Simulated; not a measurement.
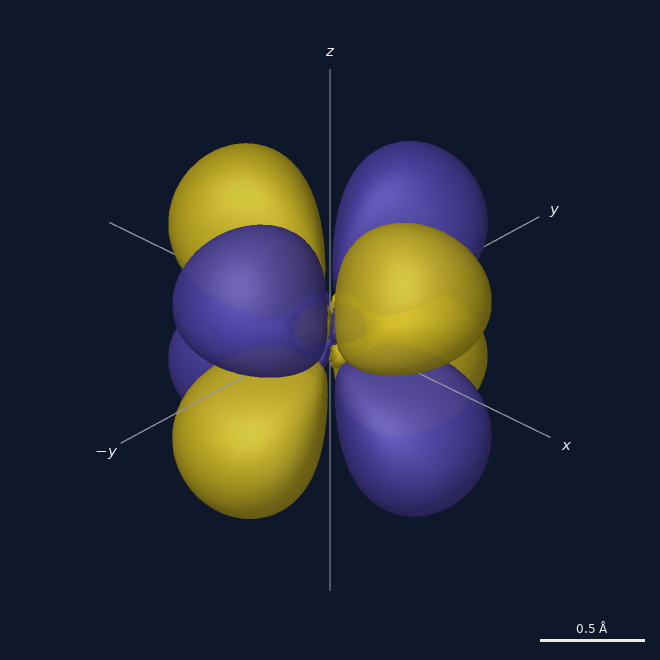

**Figure 1.** The 5f(z(x²−y²)) orbital of up spin. The surface of constant |ψ| that holds about 90 % of the electron is drawn, yellow where ψ is positive and blue where it is negative. The radial function comes from the spherical calculation and is multiplied by a real spherical harmonic; the overall sign is chosen so that the largest lobe of P(r) is positive; at the scalar-relativistic level it is the large component. It has the plane xy and two diagonal planes as nodes and 1 radial node, at r = 0.384 bohr. The outermost maximum of P² lies at 0.858 bohr, ⟨r⟩ = 1.08 bohr, 90 % of the charge lies within 1.69 bohr, and the eigenvalue is −39.7 eV, with 7 electrons in the shell for this spin.

# Atomic calculation, with input and output: Cf³⁺

System: the Cf³⁺ ion in the configuration [Rn] 5f8 7s1 (high spin).
Method: scalar-relativistic Kohn-Sham, exchange-only B88, spin-polarised, spherical densities, finite nucleus (the in-house radial solver).

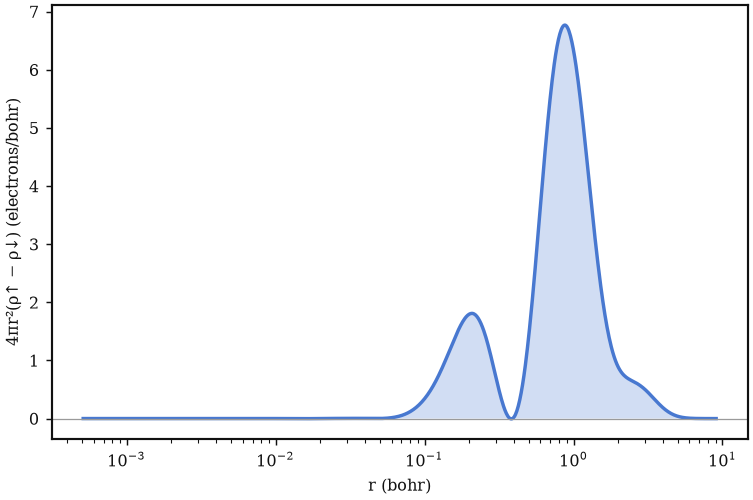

**Figure 2.** The radial spin density. The curve integrates to 7 unpaired electrons, held by 5f (+6) and 7s (+1). Its largest value, 6.77 electrons/bohr, lies near r = 0.87 bohr. Regions of the opposite sign are negligible.

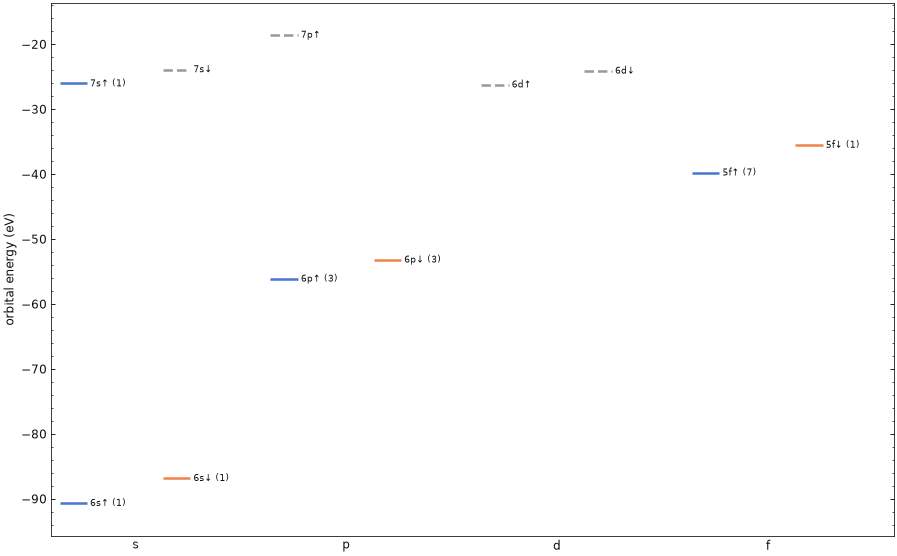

**Figure 3.** The outer levels are drawn (occupations in brackets, up spins at the left of each column and down spins at the right, empty levels dashed). The highest occupied level is 7s up at −26.0 eV. From the top down the occupied levels run 7s up (−26.0 eV), 5f down (−35.5 eV), 5f up (−39.7 eV), 6p down (−53.2 eV), 6p up (−56.1 eV), 6s down (−86.8 eV), 6s up (−90.6 eV). The lowest empty level drawn is 6d up at −26.2 eV, below the highest occupied one, so this filling isn't the aufbau one. The largest exchange splitting (down less up) among the shells drawn in both spins is that of 5f, 4.26 eV. The order isn't aufbau: the empty 6d up level lies under the highest occupied one.

These pictures come from the run below.

Input file:
```
Z 98
configuration [Rn] 5f8 7s1 6d0 7p0
relativity scalar-relativistic
functional b88,
spin polarised
nucleus finite rms 5.8435 fm
c 137.035999084
```

Energies in input and log are in hartree, lengths in bohr (the nuclear radius in fm).

Output:
```
1s      1   1.0000       -4980.73111514
2s      1   1.0000        -955.70950792
2p      1   3.0000        -775.65341539
3s      1   1.0000        -247.12627864
3p      1   3.0000        -197.86405068
3d      1   5.0000        -159.12570014
4s      1   1.0000         -66.19239224
4p      1   3.0000         -50.13606236
4d      1   5.0000         -35.39201614
4f      1   7.0000         -20.29691624
5s      1   1.0000         -16.14150352
5p      1   3.0000         -11.03139435
5d      1   5.0000          -6.03515987
5f      1   7.0000          -1.46039995
6s      1   1.0000          -3.33045731
6p      1   3.0000          -2.06124652
7s      1   1.0000          -0.95623785
6d      1   0.0000          -0.96268212
7p      1   0.0000          -0.68406292
1s      2   1.0000       -4980.73068637
2s      2   1.0000        -955.70828101
2p      2   3.0000        -775.65219325
3s      2   1.0000        -247.09431038
3p      2   3.0000        -197.83019849
3d      2   5.0000        -159.09897584
4s      2   1.0000         -66.17146974
4p      2   3.0000         -50.11839392
4d      2   5.0000         -35.37214076
4f      2   7.0000         -20.26559386
5s      2   1.0000         -16.03769278
5p      2   3.0000         -10.89814158
5d      2   5.0000          -5.87878843
5f      2   1.0000          -1.30382322
6s      2   1.0000          -3.18939418
6p      2   3.0000          -1.95338706
7s      2   0.0000          -0.87895444
6d      2   0.0000          -0.88446605
7p      2   0.0000          -0.61591262
Etot -32907.21900056262
Ekin 39785.32010668003
Encl -84178.54388629412
Eh 12010.68731922621
Exc -524.6825401747343
err 1.046659899020202e-08
it 16
```

Orbitals:

```csv
orbital,occupation,energy (eV),⟨r⟩ (bohr),outer maximum (bohr)
1s up,1,−135532.6,0.01240,0.00721
1s down,1,−135532.6,0.01240,0.00721
2s up,1,−26006.2,0.05199,0.0437
2s down,1,−26006.1,0.05199,0.0437
2p up,3,−21106.6,0.04935,0.0381
2p down,3,−21106.6,0.04935,0.0381
3s up,1,−6724.6,0.1343,0.124
3s down,1,−6723.8,0.1343,0.124
3p up,3,−5384.2,0.1400,0.129
3p down,3,−5383.2,0.1400,0.129
3d up,5,−4330.0,0.1278,0.105
3d down,5,−4329.3,0.1278,0.105
4s up,1,−1801.2,0.2889,0.276
4s down,1,−1800.6,0.2890,0.276
4p up,3,−1364.3,0.3140,0.298
4p down,3,−1363.8,0.3140,0.298
4d up,5,−963.066,0.3247,0.300
4d down,5,−962.525,0.3246,0.300
4f up,7,−552.307,0.3156,0.258
4f down,7,−551.455,0.3155,0.258
5s up,1,−439.233,0.5896,0.564
5s down,1,−436.408,0.5881,0.563
5p up,3,−300.180,0.6668,0.630
5p down,3,−296.554,0.6648,0.628
5d up,5,−164.225,0.7703,0.704
5d down,5,−159.970,0.7683,0.701
6s up,1,−90.626,1.269,1.17
6s down,1,−86.788,1.280,1.18
6p up,3,−56.089,1.559,1.40
6p down,3,−53.154,1.577,1.41
5f up,7,−39.740,1.082,0.858
5f down,1,−35.479,1.100,0.856
6d up,0,−26.196,2.251,1.91
7s up,1,−26.021,2.920,2.70
6d down,0,−24.068,2.274,1.93
7s down,0,−23.918,2.958,2.71
7p up,0,−18.614,3.632,3.38
```

Slater integrals of the outer shells (hartree):

| integral | value |
| --- | --- |
| F0(7s,7s) | 0.3079 |
| F0(7s,5f) | 0.3856 |
| G3(7s,5f) | 0.0239 |
| F0(7s,6p) | 0.3685 |
| G1(7s,6p) | 0.0425 |
| F0(7s,6s) | 0.3789 |
| G0(7s,6s) | 0.0181 |
| F0(7s,6d) | 0.3401 |
| G2(7s,6d) | 0.1235 |
| F0(5f,5f) | 0.8394 |
| F2(5f,5f) | 0.4205 |
| F4(5f,5f) | 0.2757 |
| F6(5f,5f) | 0.2029 |
| F0(5f,6p) | 0.6562 |

Key numbers:

```tsv
quantity	value
outcome	converged
total energy	−32907.2190 hartree
kinetic energy	39785.3201 hartree
electron–nucleus energy	−84178.5439 hartree
Hartree energy	12010.6873 hartree
exchange–correlation energy	−524.682540 hartree
radius at density 0.001 e/bohr³	3.99 bohr
SCF iterations	16
hardware	1 CPU thread, shared host
```

Run time: the run behind this needed 0.48 s of wall time on one thread (processor not recorded).
